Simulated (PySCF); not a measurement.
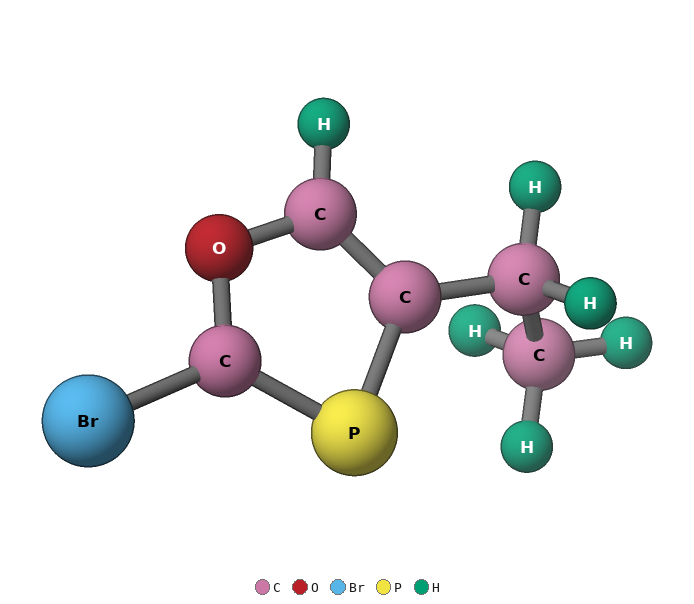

The geometry was computed by an optimisation with GFN2-xTB. No frequency run is at hand to confirm it as a minimum. Level of theory: CAM-B3LYP/def2-SVPD, gas phase (PySCF 2.14.0). Excitations: vertical, linear response.

**What is the dipole moment?**

2.41 D.

**What is the lowest vertical singlet excitation?**

4.92 eV.

**What is the HOMO energy (Kohn–Sham orbital)?**

−7.89 eV.

**What is the mean static polarisability?**

107.5 bohr³.

The geometry is semi-empirical. Around Br, P such bond lengths and angles can be off by a tenth of an ångström or more and by several degrees, and values that hang on the shape move with them.

Cost: the TDDFT CAM-B3LYP/def2-SVPD run behind this (14 atoms in its input) took 81 s on one thread of Arm Neoverse V2, with a peak memory of 1.1 GiB. The host was shared with other jobs, which can slow a run.
